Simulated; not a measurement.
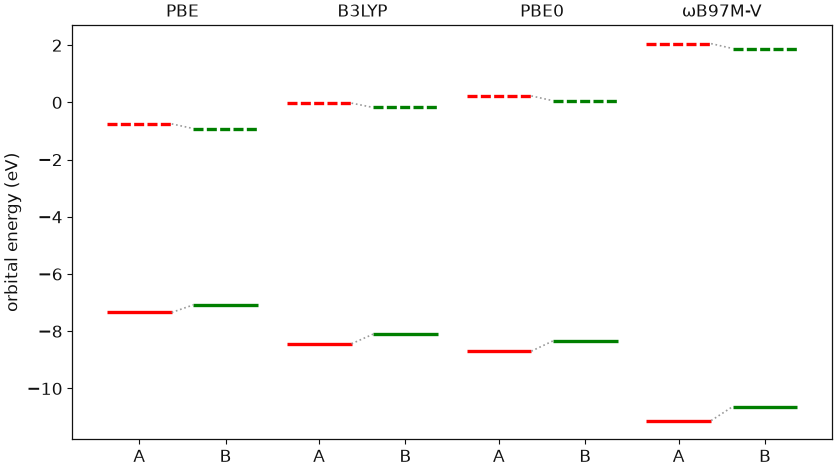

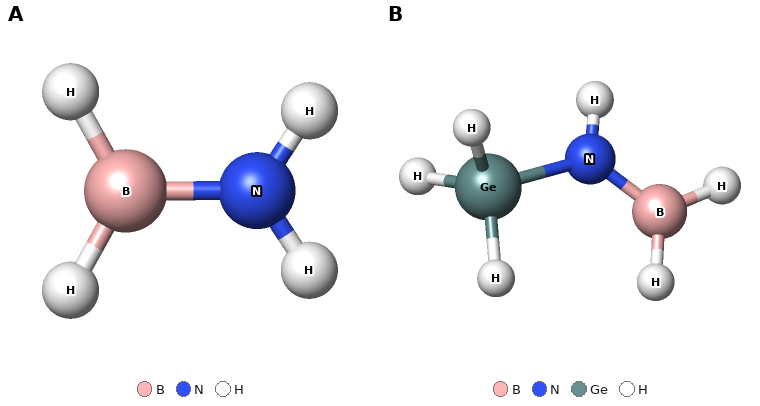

One change: A, BNH₄ (SMILES BN), becomes B, BGeNH₆ (SMILES B[NH][GeH3]). H on N is replaced by GeH₃. HOMO (solid) and LUMO (dashed) computed in def2-TZVPP at PBE0-D4/def2-TZVP geometries, both minima by their frequencies, gas phase. Empty levels above zero depend strongly on the basis.

### What does the change do to HOMO and LUMO?

PBE: the HOMO rises by 0.26 eV, the LUMO falls by 0.16 eV, and the separation goes from 6.59 to 6.17 eV. B3LYP: the HOMO rises by 0.34 eV, the LUMO falls by 0.15 eV, and the separation goes from 8.41 to 7.93 eV. PBE0: the HOMO rises by 0.36 eV, the LUMO falls by 0.17 eV, and the separation goes from 8.92 to 8.40 eV. ωB97M-V: the HOMO rises by 0.49 eV, the LUMO falls by 0.17 eV, and the separation goes from 13.18 to 12.52 eV.

### Do the functionals agree on the effect?

They agree on the direction for both levels; the HOMO shift lies between 0.26 and 0.49 eV and the LUMO shift between −0.17 and −0.15 eV, while the separations themselves differ by up to 6.6 eV between functionals.
